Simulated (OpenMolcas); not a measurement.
# C2H3N (isocyanomethane), step by step

Aim: a single-point energy (singlet C2H3N, HF/ANO-RCC-MB), then the energy (singlet C2H3N, CASSCF(8,8)/ANO-RCC-VDZP), then the energy (singlet C2H3N, CASPT2(8,8)/ANO-RCC-VDZP), then the energy (triplet C2H3N, CASPT2(8,8)/ANO-RCC-VDZP) of C2H3N. 

The results are computed with OpenMolcas 26.06.

### 1 The structure to begin with

C2H3N has 6 atoms, charge 0, and is taken as a singlet. As SMILES, `[C-]#[N+]C`. The coordinates come from a GFN2-xTB relaxation.

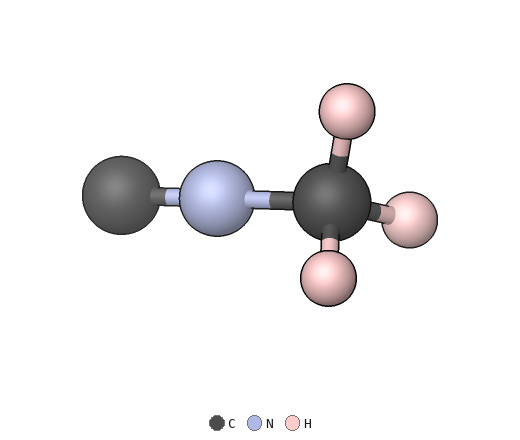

Viewed from a chosen angle; carbon dark grey, nitrogen light blue, hydrogen pink.

### 2 The energy at HF/ANO-RCC-MB (DKH2) (run 1)

File struct.xyz:

```xyz
6

C      0.795140    -1.710370     0.877810
N      0.349100    -0.756470     0.387710
C     -0.182290     0.392490    -0.201380
H     -1.130340     0.148150    -0.683830
H      0.517240     0.775730    -0.946310
H     -0.348860     1.150470     0.566000
```

File step1.inp:

```
* C2H3N Hartree-Fock
>>> EXPORT MOLCAS_PRINT=2
&GATEWAY
Coord=struct.xyz
Basis=ANO-RCC-MB
Group=NoSym
&SEWARD
&SCF
PrOrbitals=0
```

On the command line:

```console
$ export MOLCAS_MEM=1860
$ pymolcas step1.inp > step1.log
```

What it wrote, shortened:

```text
--- Start Module: gateway ---
[...]
--- Stop Module: gateway /rc=_RC_ALL_IS_WELL_ ---
--- Start Module: seward ---
[...]
      Basis functions           18
--- Stop Module: seward /rc=_RC_ALL_IS_WELL_ ---
[...]
--- Start Module: scf ---
[...]
       Convergence after   9 Iterations
[...]
::    Total SCF energy                               -131.7720765171
[...]
      Total spin, S                                     0.0000000000
[...]
      Total electronic charge=   22.000000
      Total            charge=   -0.000000
[...]
      Dipole Moment (debye):
      Origin of the operator (angstrom)=    0.2748   -0.5927    0.3040
                   X= -1.1722E+00               Y=  2.5272E+00               Z= -1.2965E+00           Total=  3.0728E+00
      Quadrupole Moment (debye*angstrom):
[...]
--- Stop Module: scf /rc=_RC_ALL_IS_WELL_ ---
[...]
```

Wall time 1.9 s (1 thread of Arm Neoverse V2, shared host); peak memory 0.37 GiB.

### 3 A single-point energy at CASSCF(8,8)/ANO-RCC-VDZP (DKH2) (run 2)

struct.xyz is that of step 2.

File step2.inp:

```
* C2H3N CASSCF
>>> EXPORT MOLCAS_PRINT=2
&GATEWAY
Coord=struct.xyz
Basis=ANO-RCC-MB
Group=NoSym
&SEWARD
&RASSCF
FileOrb=$CurrDir/step1.ScfOrb
Spin=1
Nactel=8 0 0
Inactive=7
Ras2=8
OrbListing=Nothing
>>> COPY $Project.RunFile RUNFIL1
>>> COPY $Project.RasOrb INPORB
&GATEWAY
Coord=struct.xyz
Basis=ANO-RCC-VDZP
Group=NoSym
&SEWARD
>>> COPY $Project.RunFile RUNFIL2
&EXPBAS
&RASSCF
FileOrb=$Project.ExpOrb
Spin=1
Nactel=8 0 0
Inactive=7
Ras2=8
OrbListing=Nothing
OrbAppear=Compact
```

On the command line:

```console
$ export MOLCAS_MEM=1860
$ pymolcas step2.inp > step2.log
```

What it wrote, shortened:

```text
--- Start Module: gateway ---
[...]
--- Stop Module: gateway /rc=_RC_ALL_IS_WELL_ ---
[...]
      Basis functions           18
[...]
      Number of active orbitals                  8
[...]
      Spin quantum number                      0.0
[...]
      Active orbitals                            8
[...]
      Number of CSFs                          1764
[...]
      Number of root(s) required                 1
[...]
      Convergence after 17 iterations
[...]
      printout of CI-coefficients larger than  0.05 for root  1
      energy=    -131.886694
      conf/sym  11111111     Coeff  Weight
             1  22220000  -0.96587 0.93291
            32  22ud0ud0   0.05504 0.00303
            41  2u2du0d0  -0.05537 0.00307
            60  22020200   0.11057 0.01223
            69  2ud2ud00  -0.09771 0.00955
            88  20222000   0.11088 0.01229
[...]
      Natural orbitals and occupation numbers for root  1
      sym 1:   1.982713   1.947272   1.946469   1.984470   0.052500   0.052746   0.015935   0.017895
      ************************************************************************************************************************
      *                                                    Final results                                                     *
[...]
::    RASSCF root number  1 Total energy:   -131.88669417
[...]
      Basis functions           57
[...]
--- Start Module: expbas ---
[...]
--- Stop Module: expbas /rc=_RC_ALL_IS_WELL_ ---
--- Start Module: rasscf ---
[...]
      Convergence after 13 iterations
[...]
      Natural orbitals and occupation numbers for root  1
      sym 1:   1.982544   1.954046   1.953659   1.984119   0.045766   0.045930   0.016152   0.017785
      ************************************************************************************************************************
      *                                                    Final results                                                     *
[...]
::    RASSCF root number  1 Total energy:   -132.11985200
[...]
      Total electronic charge=   22.000000
      Total            charge=   -0.000000
[...]
      Dipole Moment (debye):
      Origin of the operator (angstrom)=    0.2748   -0.5927    0.3040
                   X= -1.5444E+00               Y=  3.3798E+00               Z= -1.7197E+00           Total=  4.0946E+00
      Quadrupole Moment (debye*angstrom):
[...]
--- Stop Module: rasscf /rc=_RC_ALL_IS_WELL_ ---
[...]
```

Wall time 8.1 s (1 thread of Arm Neoverse V2, shared host); peak memory 0.4 GiB.

Run 3 isn't shown in full; the table further down has it.

### 4 The triplet: the energy at CASPT2(8,8)/ANO-RCC-VDZP (DKH2, ipea shift 0.25 Eh, pt2 variant SS) (run 4)

File step4.input:

```
&GATEWAY
Coord
6
angstrom
C        0.795140      -1.710370       0.877810
N        0.349100      -0.756470       0.387710
C       -0.182290       0.392490      -0.201380
H       -1.130340       0.148150      -0.683830
H        0.517240       0.775730      -0.946310
H       -0.348860       1.150470       0.566000
Basis=ANO-RCC-VDZP
Group=NoSym
&SEWARD
&RASSCF
FileOrb=$CurrDir/step2.RasOrb
Spin=3
Nactel=8 0 0
Inactive=7
Ras2=8
OrbListing=Nothing
OrbAppear=Compact
&CASPT2
Imaginary=0.2
```

On the command line:

```console
$ export MOLCAS_MEM=1860
$ pymolcas step4.input > step4.log
```

What it wrote, shortened:

```text
--- Start Module: gateway ---
[...]
--- Stop Module: gateway /rc=_RC_ALL_IS_WELL_ ---
[...]
      Basis functions           57
[...]
--- Start Module: rasscf ---
[...]
      Number of active orbitals                  8
[...]
      Spin quantum number                      1.0
[...]
      Active orbitals                            8
[...]
      Number of CSFs                          2352
[...]
      Number of root(s) required                 1
[...]
      Convergence after 17 iterations
[...]
      printout of CI-coefficients larger than  0.05 for root  1
      energy=    -131.830310
      conf/sym  11111111     Coeff  Weight
             3  222u00u0  -0.05569 0.00310
             6  22u20u00  -0.69864 0.48810
             9  2u22u000   0.68785 0.47313
           462  2u02u200   0.08832 0.00780
           509  20u22u00  -0.09039 0.00817
           579  02u20u02   0.05771 0.00333
[...]
      Natural orbitals and occupation numbers for root  1
      sym 1:   1.982398   1.489150   1.473543   1.984806   0.510615   0.525904   0.015478   0.018107
      ************************************************************************************************************************
      *                                                    Final results                                                     *
[...]
::    RASSCF root number  1 Total energy:   -131.83030986
[...]
      Total electronic charge=   22.000000
      Total            charge=   -0.000000
[...]
      Dipole Moment (debye):
      Origin of the operator (angstrom)=    0.2748   -0.5927    0.3040
                   X= -2.1137E+00               Y=  4.6061E+00               Z= -2.3463E+00           Total=  5.5847E+00
      Quadrupole Moment (debye*angstrom):
[...]
--- Stop Module: rasscf /rc=_RC_ALL_IS_WELL_ ---
[...]
--- Start Module: caspt2 ---
[...]
      E2 (Variational):          -0.3318936632
      Total energy:            -132.1622035266
[...]
      Reference weight:           0.89784
[...]
::    CASPT2 Root  1     Total energy:   -132.16220353
[...]
--- Stop Module: caspt2 /rc=_RC_ALL_IS_WELL_ ---
[...]
```

It took 8.1 s on 1 thread of Arm Neoverse V2, shared host; peak memory 0.4 GiB.

### 5 Overview of the runs

| run | level | active rule | inactive | partner | energy (Eh) | dipole moment (D) of the reference | wall time |
| --- | --- | --- | --- | --- | --- | --- | --- |
| 1 | HF/ANO-RCC-MB (DKH2) | – | – | base | -131.772077 | 3.07 | 1.9 s |
| 2 | CASSCF(8,8)/ANO-RCC-VDZP (DKH2) | frontier window | 7 | base | -132.119852 | 4.09 | 8.1 s |
| 3 | CASPT2(8,8)/ANO-RCC-VDZP (DKH2, ipea shift 0.25 Eh, pt2 variant SS) | frontier window | 7 | base | -132.423229 | 4.09 | 6.6 s |
| 4 | CASPT2(8,8)/ANO-RCC-VDZP (DKH2, ipea shift 0.25 Eh, pt2 variant SS) | frontier window | 7 | triplet | -132.162204 | 5.58 | 8.1 s |

### 6 Results

| quantity | value |
| --- | --- |
| triplet: total energy | -132.16220 Eh |
| triplet: dipole moment (CASSCF density) | 5.58 D |
| vertical energy of the triplet above the singlet | 7.103 eV |

At this shape the triplet lies 7.10 eV (164 kcal/mol) above the singlet. In run 1 the basis is minimal, so the values are rough. All runs together took 25 s, the longest 8.1 s.
